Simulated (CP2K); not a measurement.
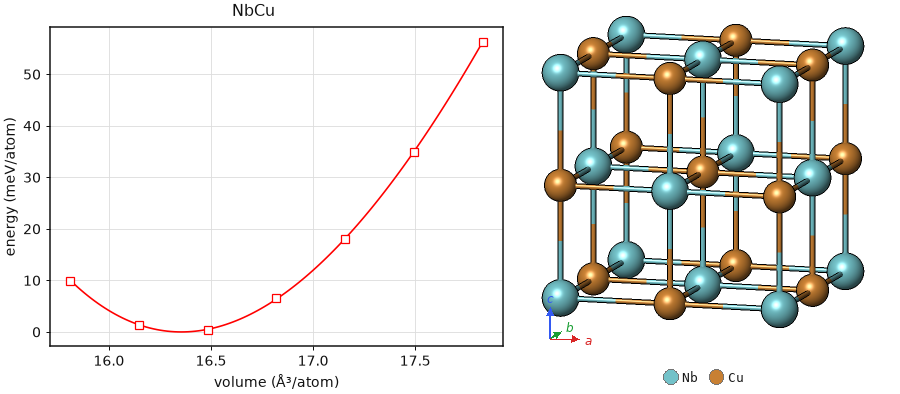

Plotted: energy against volume for NbCu, space group Fm-3m (No. 225) (cell built by us, not taken from a database). The conventional cell is drawn beside the plot.

Starting cell:
```
CELL_PARAMETERS angstrom
3.62351 0.00000 0.00000
1.81176 3.13805 0.00000
1.81176 1.04602 2.95859
ATOMIC_POSITIONS crystal
Nb 0.00000 0.00000 0.00000
Cu 0.50000 0.50000 0.50000
```

How it was computed, with CP2K 2026.2: DFT in Gaussian orbitals with a plane-wave density, no spin polarisation; energies at scaled volumes of the given cell, shape and fractions fixed, counted from the fit's minimum, third-order Birch-Murnaghan fit. Level: PBEsol.

```tsv
setting	value
k mesh	9×9×9
occupations	Fermi–Dirac
smearing width	0.1 eV
potentials	GTH PBE with UZH TZVP basis
density cutoff	6123 eV
program settings	ngrids 5, basis sets Nb TZVP-MOLOPT-PBE-GTH-q13, basis sets Cu TZVP-MOLOPT-PBE-GTH-q11, cutoff ry 450 Ry, rel cutoff ry 60 Ry
```

From this curve and the settings, what does the calculation give for the pressure at the same points?

The pressure falls from 5.95 GPa at volume 15.81 Å³/atom to −11.24 GPa at 17.83 Å³/atom, and changes sign near 16.38 Å³/atom.

```tsv
volume (Å³/atom)	pressure (GPa)
15.81	5.95
16.15	2.24
16.48	-1.07
16.82	-4.12
17.16	-6.77
17.49	-9.13
17.83	-11.24
```

Run time: the PBEsol equation of state behind this (2 atoms in its input) needed 13 min of wall time on one thread of Arm Neoverse V2. The host was shared with other jobs.
